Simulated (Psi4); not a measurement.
# wB97M-V/def2-SVP run of GeF4 (tetrafluorogermane)

Aim: the energy change on altering one bond length of GeF4 (tetrafluorogermane) at wB97M-V/def2-SVP, from 2 runs. 

Program for the calculation: Psi4 1.11.

4 further runs of the same task are left out: 4 that didn't finish.

### Step 1. Starting point

The species is GeF4 (5 atoms), meant as a singlet with charge 0. As SMILES, `[F][Ge]([F])([F])[F]`. The shape is that of a PBE0-D4/def2-TZVP optimisation.

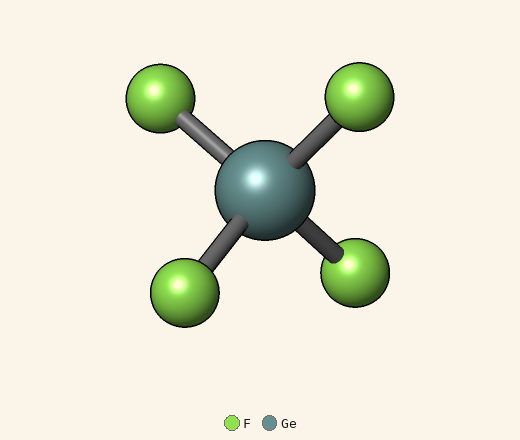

Viewed from a chosen angle; fluorine green, germanium teal.

### Step 2. A single-point energy at wB97M-V/def2-SVP

Contents of calc.dat:

```
memory 2.2 GB

molecule {
  0 1
  F     -0.454480     0.095450     1.626500
  Ge     0.000000     0.000000     0.000000
  F      1.278170    -1.095570    -0.164850
  F     -1.316060    -0.525960    -0.923330
  F      0.492370     1.526090    -0.538320
  symmetry c1
}

set {
  basis def2-SVP
  puream true
  e_convergence 1e-09
  d_convergence 1e-08
  scf_type pk
  dft_radial_points 99
  dft_spherical_points 590
}

energy_value = energy("wb97m-v")
```

Run with:

```console
$ psi4 -n 1 calc.dat calc.out
```

calc.out:

```text
[...]
  Running in c1 symmetry.
[...]
  Nuclear repulsion =  453.504144493716979
[...]
  Multiplicity = 1
[...]
  Nalpha       = 34
  Nbeta        = 34
[...]
    Number of basis functions: 88
[...]
   @RKS iter   1: -2474.75655001398172   -2.84034e+00   2.54065e-02 ADIIS/DIIS
[...]
   @RKS iter  10: -2475.72797086710307   -6.82121e-12   8.41828e-09 DIIS
[...]
    Orbital Energies [Eh]
    ---------------------
    Doubly Occupied:
       1A   -399.430268     2A    -50.171491     3A    -44.590431
       4A    -44.590431     5A    -44.590431     6A    -24.943368
       7A    -24.943328     8A    -24.943326     9A    -24.943325
      10A     -6.535045    11A     -4.672565    12A     -4.672564
      13A     -4.672564    14A     -1.484915    15A     -1.484914
      16A     -1.484913    17A     -1.465594    18A     -1.465593
      19A     -1.350512    20A     -1.300978    21A     -1.300976
      22A     -1.300973    23A     -0.738352    24A     -0.637420
      25A     -0.637419    26A     -0.637417    27A     -0.578078
      28A     -0.578075    29A     -0.566235    30A     -0.566234
      31A     -0.566233    32A     -0.550742    33A     -0.550742
      34A     -0.550740
[...]
  @RKS Final Energy: -2475.72797086710307
   => Energetics <=
    Nuclear Repulsion Energy =            453.5041444937169786
    One-Electron Energy =               -4353.1829433690600126
    Two-Electron Energy =                1517.6994067361501948
    DFT Exchange-Correlation Energy =     -94.0319941011307350
    Empirical Dispersion Energy =           0.0000000000000000
    VV10 Nonlocal Energy =                  0.2834153732204358
    Total Energy =                      -2475.7279708671030676
[...]
 Multipole Moments:
 ------------------------------------------------------------------------------------
     Multipole            Electronic (a.u.)      Nuclear  (a.u.)        Total (a.u.)
 ------------------------------------------------------------------------------------
 L = 1.  Multiply by 2.5417464519 to convert [e a0] to [Debye]
 Dipole X            :         -0.0000027            0.0000000           -0.0000027
 Dipole Y            :         -0.0000152            0.0000072           -0.0000080
 Dipole Z            :         -0.0000015            0.0000000           -0.0000015
 Magnitude           :                                                    0.0000086
[...]
```

It took 90 s on 1 thread of AMD EPYC 7R43 (Zen 3), shared host; peak memory 0.99 GiB.

### Step 3. The distorted shape, same level

Contents of run_ase.py:

```python
import numpy as np
from ase.calculators.psi4 import Psi4
from ase import Atoms

atoms = Atoms(['F', 'Ge', 'F', 'F', 'F'], positions=[
    [-0.646188, 0.259770, 1.651225],
    [-0.191708, 0.164320, 0.024725],
    [1.278170, -1.095570, -0.164850],
    [-1.507768, -0.361640, -0.898605],
    [0.300662, 1.690410, -0.513595],
])
calc = Psi4(atoms=atoms, method='wb97m-v', basis='def2-SVP', memory='2200MB', num_threads=1, charge=0, multiplicity=1, label='psi4-calc')
calc.psi4.set_options({'puream': True, 'e_convergence': 1e-09, 'd_convergence': 1e-08, 'scf_type': 'pk', 'dft_radial_points': 99, 'dft_spherical_points': 590})
atoms.calc = calc

print(f'energy: {atoms.get_potential_energy():.6f} eV')
```

Run with:

```console
$ python run_ase.py
```

psi4-calc.dat:

```text
[...]
  Running in c1 symmetry.
[...]
  Nuclear repulsion =  438.452774520433991
[...]
  Multiplicity = 1
[...]
  Nalpha       = 34
  Nbeta        = 34
[...]
    Number of basis functions: 88
[...]
   @RKS iter   1: -2474.73714877060138   -3.12069e+00   2.52416e-02 DIIS/ADIIS
[...]
   @RKS iter  11: -2475.70180598886827   -5.00222e-12   5.38666e-09 DIIS
[...]
    Orbital Energies [Eh]
    ---------------------
    Doubly Occupied:
       1A   -399.448903     2A    -50.189354     3A    -44.609070
       4A    -44.608067     5A    -44.608067     6A    -24.956215
       7A    -24.956185     8A    -24.956181     9A    -24.909619
      10A     -6.549769    11A     -4.687184    12A     -4.687028
      13A     -4.687027    14A     -1.498639    15A     -1.498638
      16A     -1.487305    17A     -1.479401    18A     -1.479400
      19A     -1.350267    20A     -1.312437    21A     -1.312433
      22A     -1.250273    23A     -0.740676    24A     -0.641057
      25A     -0.641054    26A     -0.622956    27A     -0.583991
      28A     -0.583989    29A     -0.570645    30A     -0.570643
      31A     -0.561649    32A     -0.543649    33A     -0.514095
      34A     -0.514095
[...]
  @RKS Final Energy: -2475.70180598886827
   => Energetics <=
    Nuclear Repulsion Energy =            438.4527745204339908
    One-Electron Energy =               -4322.8386160754189405
    Two-Electron Energy =                1502.3661430168961033
    DFT Exchange-Correlation Energy =     -93.9663270085778919
    Empirical Dispersion Energy =           0.0000000000000000
    VV10 Nonlocal Energy =                  0.2842195577981721
    Total Energy =                      -2475.7018059888687276
[...]
 Multipole Moments:
 ------------------------------------------------------------------------------------
     Multipole            Electronic (a.u.)      Nuclear  (a.u.)        Total (a.u.)
 ------------------------------------------------------------------------------------
 L = 1.  Multiply by 2.5417464519 to convert [e a0] to [Debye]
 Dipole X            :         -0.4030691            0.1385687           -0.2645004
 Dipole Y            :          0.3454534           -0.1187651            0.2266883
 Dipole Z            :          0.0519918           -0.0178715            0.0341203
 Magnitude           :                                                    0.3500175
[...]
```

Standard output:

```text
energy: -67367.277524 eV
```

It took 99 s on 1 thread of AMD EPYC 7R43 (Zen 3), shared host; peak memory 1 GiB.

### Step 4. Summary of results

Level: wB97M-V/def2-SVP.

| quantity | value |
| --- | --- |
| first shape: total energy | -2475.72797 Eh |
| first shape: dipole moment | 0.00 D |
| first shape: HOMO energy | -14.99 eV |
| first shape: LUMO energy | 0.56 eV |
| first shape: HOMO–LUMO gap | 15.55 eV |
| distorted shape: total energy | -2475.70181 Eh |
| distorted shape: dipole moment | 0.89 D |
| distorted shape: HOMO energy | -13.99 eV |
| distorted shape: LUMO energy | -0.50 eV |
| distorted shape: HOMO–LUMO gap | 13.49 eV |
| energy change with the Ge2–F3 bond stretched from 1.691 to 1.945 Å | 0.712 eV |

In words: With the Ge2–F3 bond stretched from 1.691 to 1.945 Å the energy rises by 0.71 eV (16.4 kcal/mol). The first shape isn't relaxed at this level, so the change isn't measured from a minimum.
